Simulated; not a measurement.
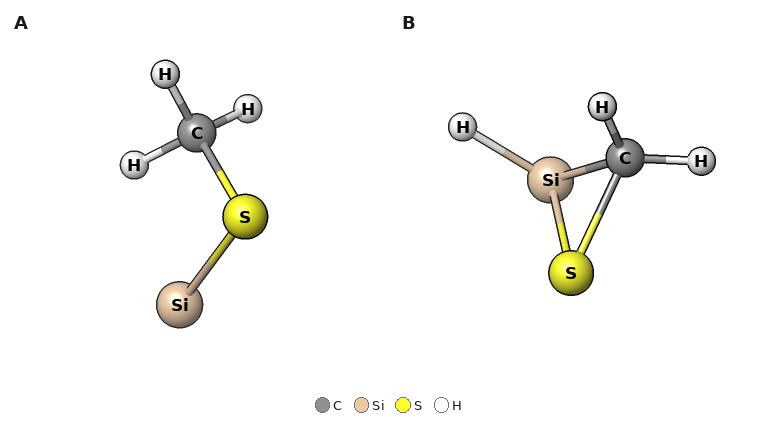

2 stationary structures of one formula. Charge −1, singlet. Geometries: PBE0-D4/def2-TZVPD. Electronic energies: r2SCAN-D4/def2-TZVPPD, without zero-point energy. No frequency run is at hand to confirm each as a minimum.

Which is lowest in energy, and by how much?

B is lowest (C1); A lies 238.2 kJ/mol above it (C1).

Give E(B) − E(A) in kJ/mol at these levels too: PBE0-D4/def2-TZVPPD; PBE-D4/def2-TZVPPD; r2SCAN-D4/def2-TZVPPD; PBE0-D4/def2-TZVPD; B3LYP-D4/def2-TZVPPD; ωB97M-V/def2-TZVPPD; RHF-CCSD(T) (frozen core)/def2-TZVPPD.

| level | E(B) − E(A) (kJ/mol) |
| --- | --- |
| PBE0-D4/def2-TZVPPD | −225.2 |
| PBE-D4/def2-TZVPPD | −221.9 |
| r2SCAN-D4/def2-TZVPPD | −238.2 |
| PBE0-D4/def2-TZVPD | −225.8 |
| B3LYP-D4/def2-TZVPPD | −221.4 |
| ωB97M-V/def2-TZVPPD | −222.0 |
| RHF-CCSD(T) (frozen core)/def2-TZVPPD | −218.5 |

Cost: 14 timed runs behind this (inputs of 6 atoms) needed 2.3 to 41 s of wall time each (median 6.8 s), on 2 threads of Intel Xeon Platinum 8259CL. The hosts were shared, and the program was a development build.
